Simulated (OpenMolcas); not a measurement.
# A workflow on C4H6 (1-methylcyclopropene)

Aim: the energy (HF/ANO-R0), then the vertical excitations (CASSCF(2,2)/ANO-R1), then the excited states (CASPT2(2,2)/ANO-R1) of C4H6 (1-methylcyclopropene). 

The results are computed with OpenMolcas 26.06.

## Step 1: The system as given

C4H6: 10 atoms, total charge 0, spin state singlet. SMILES: `CC1=CC1`. Geometry: relaxed at GFN2-xTB.

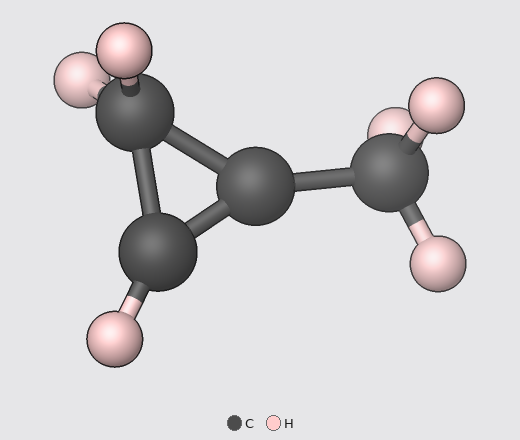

The structure, seen from a chosen angle (carbon dark grey, hydrogen pink).

## Step 2: A single-point energy at HF/ANO-R0 (sfX2C) (run 1)

input.xyz

```xyz
10

C     -1.053480     0.772810    -0.696410
C     -0.088140    -0.135650    -0.073160
C      0.391000    -1.315120     0.183170
C      1.134670    -0.162410     0.798610
H     -1.791980     0.218400    -1.273100
H     -1.563120     1.356330     0.071250
H     -0.535220     1.470840    -1.354910
H      0.367870    -2.372020     0.089640
H      1.042920     0.029500     1.863470
H      2.095490     0.137330     0.391430
```

step1.inp

```
* C4H6 Hartree-Fock

&GATEWAY
  Coord=input.xyz
  Basis=ANO-R0
  Group=NoSym

&SEWARD

&SCF
  PrOrbitals=0
```

The run is started by

```sh
$ export MOLCAS_MEM=1860
$ pymolcas step1.inp > step1.log
```

Output:

```text
--- Start Module: gateway ---

                                              &GATEWAY

                       available to each process: 1.9 GB of memory, 1 thread

++    Symmetry information:
      ---------------------

                    Character Table for C1

                             E
                    a        1  x, y, xy, Rz, z, xz, Ry, yz, Rx, I
--

++    Basis set information:
      ----------------------

      Basis set label: C.ANO-R...2S1P.

      Electronic valence basis set:
      ------------------
      Associated Effective Charge   6.000000 au
      Associated Actual Charge      6.000000 au
      Nuclear Model: Finite nucleus - Gaussian distribution
        Gaussian exponent, Xi/bohr**(-2):  6.80775E+08

      Shell  nPrim  nBasis  Cartesian Spherical Contaminant
         s      12       2        X
         p       7       1        X

      Basis set label: H.ANO-R...1S.

[... 150 lines left out ...]
      Nuclear repulsion energy =  108.70501587
[... 40 lines left out ...]
++ Convergence information
                                   SCF        iterations: Energy and convergence statistics
[... 15 lines left out ...]
       Convergence after  11 Iterations
[... 3 lines left out ...]
 *                                             SCF/KS-DFT Program, Final results                                             *
 *                                                       Final Results                                                       *
[... 59 lines left out ...]
++    Molecular properties:
      ---------------------

      Charge (e):
                      =   -0.0000
      Dipole Moment (debye):
      Origin of the operator (angstrom)=    0.0781   -0.1709    0.0432
                   X= -8.0280E-01               Y= -3.2036E-01               Z= -5.9638E-01           Total=  1.0501E+00
      Quadrupole Moment (debye*angstrom):
      Origin of the operator (angstrom)=    0.0781   -0.1709    0.0432
                  XX= -3.3959E+01              XY= -7.8214E-01              XZ= -1.7182E-01              YY= -3.0478E+01
                  YZ= -3.1640E-01              ZZ= -3.3950E+01
      In traceless form (debye*angstrom)
                  XX= -1.7446E+00              XY= -1.1732E+00              XZ= -2.5773E-01              YY=  3.4759E+00
                  YZ= -4.7460E-01              ZZ= -1.7313E+00
--

--- Stop Module: scf /rc=_RC_ALL_IS_WELL_ ---

.##################.
.# Happy landing! #.
.##################.

    Timing: Wall=2.35 User=1.85 System=0.49
```

It took 2.6 s on 1 thread of Arm Neoverse V1, shared host; peak memory 0.38 GiB.

## Step 3: The vertical excitations at CASSCF(2,2)/ANO-R1 (sfX2C, RICD fitting, 3 states averaged) (run 2)

input.xyz is that of step 2.

step2.inp

```
&gateway
  coord = input.xyz
  basis = ANO-R0
  group = NoSym

&seward

&rasscf
  fileorb = $CurrDir/step1.ScfOrb
  alter = 2
  1 12 15
  1 16 21
  spin = 1
  nactel = 2 0 0
  inactive = 14
  ras2 = 2
  ciroot = 3 3 1
  orblisting = Nothing
>>> COPY $Project.RunFile RUNFIL1
>>> COPY $Project.RasOrb INPORB

&gateway
  coord = input.xyz
  basis = ANO-R1
  group = NoSym
  ricd

&seward
>>> COPY $Project.RunFile RUNFIL2

&expbas

&rasscf
  fileorb = $Project.ExpOrb
  spin = 1
  nactel = 2 0 0
  inactive = 14
  ras2 = 2
  ciroot = 3 3 1
  orblisting = Nothing
  orbappear = Compact
```

The run is started by

```sh
$ export MOLCAS_MEM=1860
$ pymolcas step2.inp > step2.log
```

Output:

```text
--- Start Module: gateway ---

                                              &GATEWAY

                       available to each process: 1.9 GB of memory, 1 thread

++    Symmetry information:
      ---------------------

                    Character Table for C1

                             E
                    a        1  x, y, xy, Rz, z, xz, Ry, yz, Rx, I
--

++    Basis set information:
      ----------------------

      Basis set label: C.ANO-R...2S1P.

      Electronic valence basis set:
      ------------------
      Associated Effective Charge   6.000000 au
      Associated Actual Charge      6.000000 au
      Nuclear Model: Finite nucleus - Gaussian distribution
        Gaussian exponent, Xi/bohr**(-2):  6.80775E+08

      Shell  nPrim  nBasis  Cartesian Spherical Contaminant
         s      12       2        X
         p       7       1        X

      Basis set label: H.ANO-R...1S.

[... 223 lines left out ...]
                                         RASSCF iterations: Energy and convergence statistics
[... 28 lines left out ...]
      energy=    -153.924236
[... 18 lines left out ...]
      Natural orbitals and occupation numbers for root  3
[... 25 lines left out ...]
::    RASSCF root number  3 Total energy:   -153.70116731
[... 239 lines left out ...]
      Natural orbitals for root   1 are written to the RASORB.1 file
[... 263 lines left out ...]
      weights                                0.333 0.333 0.333
[... 55 lines left out ...]
      printout of CI-coefficients larger than  0.05 for root  2
[... 16 lines left out ...]
      Natural orbitals and occupation numbers for root  2
[... 27 lines left out ...]
::    RASSCF root number  2 Total energy:   -154.65783826
[... 186 lines left out ...]
      Dipole Moment (debye):
[... 46 lines left out ...]
--

      Average orbitals are written to the RASORB file
      Natural orbitals for root   1 are written to the RASORB.1 file
      Natural orbitals for root   2 are written to the RASORB.2 file
      Natural orbitals for root   3 are written to the RASORB.3 file
      Spin density orbitals for root   1 are written to the SPDORB.1 file
      Spin density orbitals for root   2 are written to the SPDORB.2 file
      Spin density orbitals for root   3 are written to the SPDORB.3 file

--- Stop Module: rasscf /rc=_RC_ALL_IS_WELL_ ---
           step2.RasOrb.3 step2.rasscf.h5 step2.SpdOrb.1 step2.SpdOrb.2 step2.SpdOrb.3 xmldump
--- Module rasscf spent 8 seconds ---

.##################.
.# Happy landing! #.
.##################.

    Timing: Wall=15.96 User=14.13 System=1.80
```

It took 16 s on 1 thread of Arm Neoverse V1, shared host; peak memory 0.38 GiB.

The roots found:

```tsv
excited state	energy (eV)
1	8.658
2	14.268
```

## Step 4: The vertical excitations at CASPT2(2,2)/ANO-R1 (sfX2C, RICD fitting, ipea shift 0.25 Eh, pt2 variant MS, 3 states averaged) (run 3)

input.xyz is that of step 3.

step3.inp

```
&gateway
coord = input.xyz
basis = ANO-R1
group = NoSym
ricd
&seward
&rasscf
fileorb = $CurrDir/step2.RasOrb
spin = 1
nactel = 2 0 0
inactive = 14
ras2 = 2
ciroot = 3 3 1
orblisting = Nothing
orbappear = Compact
&caspt2
multistate = all
imaginary = 0.2
&rassi
nrofjobiphs = 1 all
iphnames
JOBMIX
ejob
```

The run is started by

```sh
$ export MOLCAS_MEM=1860
$ pymolcas step3.inp > step3.log
```

Output (excerpt; [...] marks lines left out):

```text
--- Start Module: gateway ---
[...]
      Convergence after  4 iterations
[...]
      Total energy:            -155.2677516407
[...]
::    CASPT2 Root  1     Total energy:   -155.52429795
[...]
--- Stop Module: rassi /rc=_RC_ALL_IS_WELL_ ---
[...]
```

Wall time 7.5 s (1 thread of Arm Neoverse V1, shared host); peak memory 0.083 GiB.

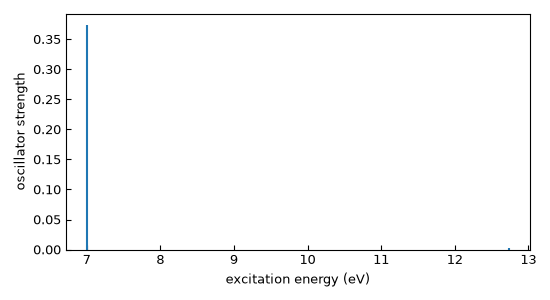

Vertical excitations as sticks.

The roots found:

```tsv
excited state	energy (eV)	strength
1	7.004	0.3741
2	12.730	0.0030
```

## Step 5: Outcome

| quantity | value |
| --- | --- |
| run 1, HF/ANO-R0: total energy | -154.28717 Eh |
| run 1, HF/ANO-R0: dipole moment | 1.05 D |
| run 1, HF/ANO-R0: HOMO energy | -10.59 eV |
| run 1, HF/ANO-R0: LUMO energy | 4.61 eV |
| run 1, HF/ANO-R0: HOMO–LUMO gap | 15.20 eV |
| run 2, CASSCF(2,2)/ANO-R1: energy of the lowest of 3 roots | -154.97602 Eh |
| run 2, CASSCF(2,2)/ANO-R1: dipole moment (CASSCF density) | 1.13 D |
| run 2, CASSCF(2,2)/ANO-R1: lowest excitation energy within this active space | 8.66 eV |
| run 3, CASPT2(2,2)/ANO-R1: energy of the lowest of 3 roots | -155.52513 Eh |
| run 3, CASPT2(2,2)/ANO-R1: dipole moment (CASSCF density) | 1.13 D |
| run 3, CASPT2(2,2)/ANO-R1: lowest excitation energy within this active space | 7.00 eV |

**Reading.** Mulliken charges (run 1, HF/ANO-R0) run from -0.90 on C1 to +0.34 on H8; they depend strongly on the basis. The brightest of the 2 transitions from the ground state lies at 7.00 eV (177 nm, f = 0.374).
